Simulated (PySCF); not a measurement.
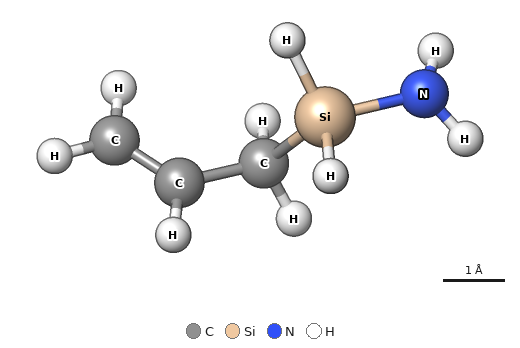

The input geometry (ball-and-stick view, seen at a tilt).

# C$_{3}$H$_{9}$NSi: property calculation

C$_{3}$H$_{9}$NSi, computed with CCSD/cc-pVDZ-DK, RHF, sfX2C (PySCF 2.14.0).

The geometry comes from this level: GFN2-xTB.

### Input file (run.py)
```python
# C=CC[SiH2]N
import numpy
from pyscf import gto, scf, cc, lo

mol = gto.Mole()
mol.atom = '''
C   -1.657310   1.621850   1.077050
C   -1.474330   0.663450   0.186500
C   -0.214310   0.431410  -0.564710
Si   0.736530  -1.094740   0.111080
N    2.206400  -1.450810  -0.719220
H   -0.884240   2.339180   1.301430
H   -2.582650   1.735590   1.615550
H   -2.269110  -0.043450  -0.014930
H   -0.445180   0.269050  -1.620300
H    0.421090   1.316940  -0.500760
H    1.120160  -0.834610   1.497890
H   -0.088520  -2.291730  -0.052740
H    2.963140  -0.787620  -0.685200
H    2.168330  -1.874510  -1.631650
'''
mol.basis = 'cc-pvdz-dk'
mol.max_memory = 1860
mol.verbose = 3
mol.build()

mf = mol.RHF()
mf = mf.x2c()
mf.kernel()

mycc = cc.CCSD(mf, frozen=9)
mycc.kernel()
energy = mycc.e_tot
print('Final energy', energy)
dip = mf.dip_moment()
pop, q = mf.mulliken_pop()
quad = mf.quad_moment()
occ = mf.mo_coeff[:, mf.mo_occ > 0]
iaos = lo.vec_lowdin(lo.iao.iao(mol, occ), mf.get_ovlp())
c = iaos.T @ mf.get_ovlp() @ occ
pop_iao, q_iao = scf.hf.mulliken_pop(lo.iao.reference_mol(mol), (c * mf.mo_occ[mf.mo_occ > 0]) @ c.T, numpy.eye(c.shape[0]), verbose=0)
print('IAO charges', numpy.round(q_iao, 4))
dm_corr = mycc.make_rdm1(ao_repr=True)
dip_corr = mf.dip_moment(mol, dm_corr)
```

Command:
```bash
OMP_NUM_THREADS=1 python run.py
```

### The program's output
```
converged SCF energy = -462.90917327986
E(CCSD) = -463.6573844817217  E_corr = -0.7482112018620172
Final energy -463.65738448172175
Dipole moment(X, Y, Z, Debye):  0.55720,  0.46688, -1.34012
 ** Mulliken pop  **
pop of  0 C 1s            2.00403
pop of  0 C 2s            0.65250
pop of  0 C 3s            0.38575
pop of  0 C 2px           0.67615
pop of  0 C 2py           0.67052
pop of  0 C 2pz           0.64502
pop of  0 C 3px           0.26521
pop of  0 C 3py           0.31807
pop of  0 C 3pz           0.34823
pop of  0 C 3dxy          0.01556
pop of  0 C 3dyz          0.00688
pop of  0 C 3dz^2         0.01295
pop of  0 C 3dxz          0.01216
pop of  0 C 3dx2-y2       0.01111
pop of  1 C 1s            2.00432
pop of  1 C 2s            0.66209
pop of  1 C 3s            0.51600
pop of  1 C 2px           0.67949
pop of  1 C 2py           0.66749
pop of  1 C 2pz           0.63591
pop of  1 C 3px           0.27546
pop of  1 C 3py           0.30072
pop of  1 C 3pz           0.32182
pop of  1 C 3dxy          0.02580
pop of  1 C 3dyz          0.00970
pop of  1 C 3dz^2         0.02230
pop of  1 C 3dxz          0.01781
pop of  1 C 3dx2-y2       0.01485
pop of  2 C 1s            2.00511
pop of  2 C 2s            0.63930
pop of  2 C 3s            0.46031
pop of  2 C 2px           0.68118
pop of  2 C 2py           0.70004
pop of  2 C 2pz           0.67218
pop of  2 C 3px           0.29544
pop of  2 C 3py           0.38727
pop of  2 C 3pz           0.32529
pop of  2 C 3dxy          0.01475
pop of  2 C 3dyz          0.00406
pop of  2 C 3dz^2         0.01597
pop of  2 C 3dxz          0.01169
pop of  2 C 3dx2-y2       0.00859
pop of  3 Si 1s           2.00005
pop of  3 Si 2s           2.01277
pop of  3 Si 3s           0.71805
pop of  3 Si 4s           0.20708
pop of  3 Si 2px          2.00077
pop of  3 Si 2py          2.00030
pop of  3 Si 2pz          2.00021
pop of  3 Si 3px          0.44400
pop of  3 Si 3py          0.48306
pop of  3 Si 3pz          0.46578
pop of  3 Si 4px          0.13240
pop of  3 Si 4py          0.19648
pop of  3 Si 4pz          0.21230
pop of  3 Si 3dxy         0.12619
pop of  3 Si 3dyz         0.03326
pop of  3 Si 3dz^2        0.10346
pop of  3 Si 3dxz         0.07648
pop of  3 Si 3dx2-y2      0.05592
pop of  4 N 1s            2.00307
pop of  4 N 2s            0.72199
pop of  4 N 3s            0.67722
pop of  4 N 2px           0.77922
pop of  4 N 2py           0.83509
pop of  4 N 2pz           0.78930
pop of  4 N 3px           0.48324
pop of  4 N 3py           0.63181
pop of  4 N 3pz           0.50404
pop of  4 N 3dxy          0.00492
pop of  4 N 3dyz          0.00105
pop of  4 N 3dz^2         0.00606
pop of  4 N 3dxz          0.00151
pop of  4 N 3dx2-y2       0.00115
pop of  5 H 1s            0.75790
pop of  5 H 2s            0.18159
pop of  5 H 2px           0.01392
pop of  5 H 2py           0.01287
pop of  5 H 2pz           0.00588
pop of  6 H 1s            0.75772
pop of  6 H 2s            0.17080
pop of  6 H 2px           0.01806
pop of  6 H 2py           0.00521
pop of  6 H 2pz           0.00966
pop of  7 H 1s            0.76268
pop of  7 H 2s            0.18197
pop of  7 H 2px           0.01388
pop of  7 H 2py           0.01191
pop of  7 H 2pz           0.00516
pop of  8 H 1s            0.75088
pop of  8 H 2s            0.17341
pop of  8 H 2px           0.00563
pop of  8 H 2py           0.00691
pop of  8 H 2pz           0.02003
pop of  9 H 1s            0.75221
pop of  9 H 2s            0.18203
pop of  9 H 2px           0.01052
pop of  9 H 2py           0.01661
pop of  9 H 2pz           0.00526
pop of  10 H 1s           0.74523
pop of  10 H 2s           0.37867
pop of  10 H 2px          0.00117
pop of  10 H 2py          0.00090
pop of  10 H 2pz          0.01052
pop of  11 H 1s           0.74603
pop of  11 H 2s           0.38474
pop of  11 H 2px          0.00355
pop of  11 H 2py          0.00822
pop of  11 H 2pz          0.00071
pop of  12 H 1s           0.71720
pop of  12 H 2s           0.11311
pop of  12 H 2px          0.02581
pop of  12 H 2py          0.02293
pop of  12 H 2pz          0.01206
pop of  13 H 1s           0.71668
pop of  13 H 2s           0.11161
pop of  13 H 2px          0.01180
pop of  13 H 2py          0.01905
pop of  13 H 2pz          0.03000
 ** Mulliken atomic charges  **
charge of    0C =     -0.02414
charge of    1C =     -0.15376
charge of    2C =     -0.22118
charge of    3Si =      0.73146
charge of    4N =     -0.43967
charge of    5H =      0.02783
charge of    6H =      0.03856
charge of    7H =      0.02439
charge of    8H =      0.04314
charge of    9H =      0.03337
charge of   10H =     -0.13649
charge of   11H =     -0.14325
charge of   12H =      0.10889
charge of   13H =      0.11085
Traceless quadrupole moment (Debye*A):

IAO charges [-0.3167 -0.0992 -0.5457  1.0631 -0.8712  0.1262  0.1347  0.1262  0.1262
  0.124  -0.1841 -0.1863  0.2508  0.2521]
Dipole moment(X, Y, Z, Debye):  0.66900,  0.42361, -1.32339
```

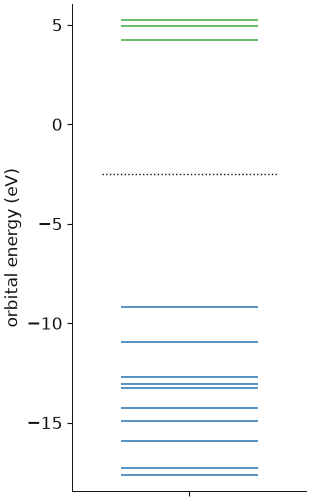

Orbital energies near the frontier (SCF reference); the dotted line parts filled from empty levels, and levels within 0.02 eV of each other stand side by side. Highest filled −9.18 eV, lowest empty 4.23 eV, 13.41 eV apart.

### Results in brief

- outcome: converged
- total energy: −463.657384 hartree
- SCF energy: −462.909173 hartree
- correlation energy: −0.748211 hartree
- basis functions: 119
- T1 diagnostic: 0.010
- HOMO of the SCF reference: −9.18 eV
- LUMO of the SCF reference: 4.23 eV
- hardware: 1 thread of Intel Xeon @ 2.50GHz (Skylake/Cascade Lake), 189 GiB of memory available, shared host
- wall time: 3.3 min
- peak memory: 1.7 GiB
